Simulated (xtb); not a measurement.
Run report: SnNH₄Cl, molecular dynamics (part 1 of 2)

SnNH₄Cl, SMILES [NH2][SnH2][Cl], computed with GFN2-xTB, GBSA solvent thf (xtb 6.7.1).

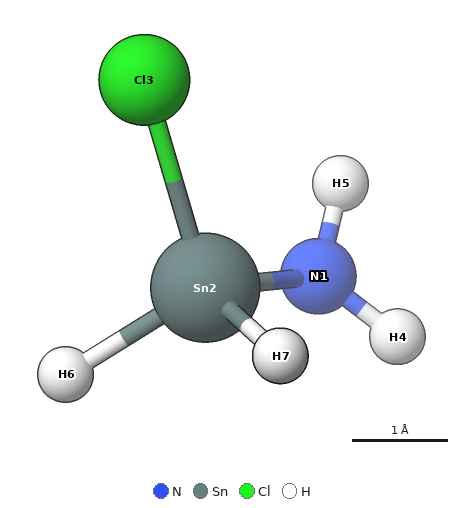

Figure 1. The structure as given in the input (ball-and-stick view, seen at a tilt; atoms are numbered from 1 in the order of the input). Sticks mark near contacts. Bond lengths as drawn: Cl–Sn 2.35 Å, H–N 1.03 to 1.05 Å, H–Sn 1.74 to 1.76 Å and N–Sn 2.04 Å.

Results in brief

- outcome: finished
- trajectory: 19 frames kept, 288 fs
- electrons treated: 20
- potential energy (first step): −11.620215 hartree
- dispersion energy (first step): −0.003616 hartree
- solvation energy (first step): −0.012596 hartree
- basis functions (first step): 28
- hardware: 1 thread of Intel Xeon (Emerald Rapids), 128 GiB of memory available, shared host
- wall time: 0.71 s
- peak memory: 0.077 GiB

Notes

So short a trajectory is not equilibrated.

The input
```python
import subprocess
from rdkit import Chem
from rdkit.Chem import AllChem

m = Chem.AddHs(Chem.MolFromSmiles("[NH2][SnH2][Cl]"))
AllChem.EmbedMolecule(m, randomSeed=149)
Chem.MolToXYZFile(m, "embedded.xyz")
run = subprocess.run(["xtb", "embedded.xyz", "--chrg", "0", "--md", "--gfn", "2", "--gbsa", "thf", "-I", "xtb.inp", "--parallel", "1"], capture_output=True, text=True)
print(run.stdout)
```

File xtb.inp
```
$md
   temp=700
   time=0.3
   step=2
   dump=16
   hmass=2
   shake=1
$end
```

File embedded.xyz
```
7

N      1.318156    0.147208   -0.287779
Sn    -0.654421   -0.291167    0.024598
Cl    -1.866655    1.717577   -0.137373
H      1.969291   -0.357184    0.360781
H      1.495818    1.164964   -0.346099
H     -1.288770   -1.385989   -1.196786
H     -0.973418   -0.995409    1.582659
```

Run as:
```bash
python job.py
```

Log
```
* xtb version 6.7.1
   ID    Z sym.   atoms
    1    7 N      1
    2   50 Sn     2
    3   17 Cl     3
    4    1 H      4-7

           -------------------------------------------------
          |                Calculation Setup                |
           -------------------------------------------------

          program call               : xtb embedded.xyz --chrg 0 --md --gfn 2 --gbsa thf -I xtb.inp --parallel 1
          coordinate file            : embedded.xyz
          omp threads                :                     1

           -------------------------------------------------
          |                 G F N 2 - x T B                 |
           -------------------------------------------------

      * Hamiltonian:
        H0-scaling (s, p, d)           1.850000    2.230000    2.230000
        zeta-weighting                 0.500000
      * Dispersion:
        s8                             2.700000
        a1                             0.520000
        a2                             5.000000
        s9                             5.000000
      * Repulsion:
        kExp                           1.500000    1.000000
        rExp                           1.000000
      * Coulomb:
        alpha                          2.000000
        third order                    shell-resolved
        anisotropic                    true
        a3                             3.000000
        a5                             4.000000
        cn-shift                       1.200000
        cn-exp                         4.000000
        max-rad                        5.000000

      * Solvation model:               GBSA
        Solvent                        thf
        Parameter file                 internal GFN2-xTB/GBSA
        Dielectric constant                7.6000E+00
        Reference state                gsolv [1 M gas/solution]
        Free energy shift                  3.3994E-03 Eh       2.1331E+00 kcal/mol
        Temperature                        7.0000E+02 K
        Density                            8.8300E-01 kg/L
        Solvent mass                       7.2106E+01 g/mol
        Interaction kernel             Still
        Born radius scaling (c1)           1.5128E+00
        Born radii integrator          GBOBC
        Born offset                        6.0704E-04 a0       1.1471E-03 AA
        H-bond correction              true
        Ion screening                  false
        Surface tension                    1.0000E-05 Eh       1.5569E+01 dyn/cm
        Grid points                               230 per atom

          ...................................................
          :                      SETUP                      :
          :.................................................:
          :  # basis functions                  28          :
          :  # atomic orbitals                  26          :
          :  # shells                           12          :
          :  # electrons                        20          :
          :  max. iterations                   250          :
          :  Hamiltonian                  GFN2-xTB          :
          :  restarted?                      false          :
          :  GBSA solvation                   true          :
          :  PC potential                    false          :
          :  electronic temp.          300.0000000     K    :
          :  accuracy                    1.0000000          :
          :  -> integral cutoff          0.2500000E+02      :
          :  -> integral neglect         0.1000000E-07      :
          :  -> SCF convergence          0.1000000E-05 Eh   :
          :  -> wf. convergence          0.1000000E-03 e    :
          :  Broyden damping             0.4000000          :
          :  net charge                          0          :
          :  unpaired electrons                  0          :
          ...................................................

 iter      E             dE          RMSdq      gap      omega  full diag
   1    -10.8398336 -0.108398E+02  0.158E+01    2.78       0.0  T
   2    -10.7362853  0.103548E+00  0.195E+01    4.89       1.0  T
   3    -11.6050643 -0.868779E+00  0.729E+00    4.36       1.0  T
   4    -11.6257242 -0.206599E-01  0.469E+00    4.01       1.0  T
   5    -11.6522585 -0.265343E-01  0.212E+00    3.52       1.0  T
   6    -11.6557927 -0.353416E-02  0.108E+00    3.66       1.0  T
   7    -11.6568474 -0.105467E-02  0.320E-01    3.69       1.0  T
   8    -11.6569136 -0.662624E-04  0.867E-02    3.73       1.0  T
   9    -11.6569201 -0.643413E-05  0.726E-02    3.73       1.0  T
  10    -11.6569272 -0.716889E-05  0.292E-02    3.73       1.3  T
  11    -11.6569271  0.882547E-07  0.414E-02    3.72       1.0  T
  12    -11.6569290 -0.190359E-05  0.787E-03    3.73       4.8  T
  13    -11.6569291 -0.412934E-07  0.688E-03    3.73       5.5  T
  14    -11.6569291 -0.214843E-07  0.313E-03    3.73      12.1  T
  15    -11.6569291 -0.286068E-08  0.317E-03    3.73      11.9  T
  16    -11.6569291 -0.474309E-08  0.315E-04    3.73     119.9  T
  17    -11.6569291 -0.360245E-10  0.300E-04    3.73     126.1  T

   *** convergence criteria satisfied after 17 iterations ***

         #    Occupation            Energy/Eh            Energy/eV
      -------------------------------------------------------------
         1        2.0000           -1.0508183             -28.5942
       ...           ...                  ...                  ...
         4        2.0000           -0.5087187             -13.8429
         5        2.0000           -0.4670588             -12.7093
         6        2.0000           -0.4506943             -12.2640
         7        2.0000           -0.4502027             -12.2506
         8        2.0000           -0.4304203             -11.7123
         9        2.0000           -0.4267795             -11.6133
        10        2.0000           -0.3962540             -10.7826 (HOMO)
        11                         -0.2592777              -7.0553 (LUMO)
        12                         -0.1453868              -3.9562
        13                         -0.1241604              -3.3786
        14                         -0.1230314              -3.3479
        15                         -0.0559006              -1.5211
       ...                                ...                  ...
        26                          0.5746996              15.6384
      -------------------------------------------------------------
                  HL-Gap            0.1369763 Eh            3.7273 eV
             Fermi-level           -0.3277659 Eh           -8.9190 eV

 SCC (total)                   0 d,  0 h,  0 min,  0.004 sec
 SCC setup                      ...        0 min,  0.000 sec (  3.451%)
 Dispersion                     ...        0 min,  0.000 sec (  0.490%)
 classical contributions        ...        0 min,  0.000 sec (  0.203%)
 integral evaluation            ...        0 min,  0.001 sec ( 13.304%)
 iterations                     ...        0 min,  0.002 sec ( 59.695%)
 molecular gradient             ...        0 min,  0.001 sec ( 20.694%)
 printout                       ...        0 min,  0.000 sec (  1.981%)

         :::::::::::::::::::::::::::::::::::::::::::::::::::::
         ::                     SUMMARY                     ::
         :::::::::::::::::::::::::::::::::::::::::::::::::::::
         :: total energy             -11.620215174110 Eh    ::
         :: total w/o Gsasa/hb       -11.611229633659 Eh    ::
         :: gradient norm              0.037918873538 Eh/a0 ::
         :: HOMO-LUMO gap              3.727315090385 eV    ::
         ::.................................................::
         :: SCC energy               -11.656926210284 Eh    ::
         :: -> isotropic ES            0.017115530604 Eh    ::
         :: -> anisotropic ES         -0.000592976110 Eh    ::
         :: -> anisotropic XC          0.005172352391 Eh    ::
         :: -> dispersion             -0.003615972391 Eh    ::
         :: -> Gsolv                  -0.012596166522 Eh    ::
         ::    -> Gelec               -0.003610626071 Eh    ::
         ::    -> Gsasa               -0.009013590171 Eh    ::
         ::    -> Ghb                 -0.003371315337 Eh    ::
         ::    -> Gshift               0.003399365057 Eh    ::
         :: repulsion energy           0.036711036173 Eh    ::
         :: add. restraining           0.000000000000 Eh    ::
         :: total charge              -0.000000000000 e     ::
         :::::::::::::::::::::::::::::::::::::::::::::::::::::

           -------------------------------------------------
          |                Property Printout                |
           -------------------------------------------------

    * Orbital Energies and Occupations
```
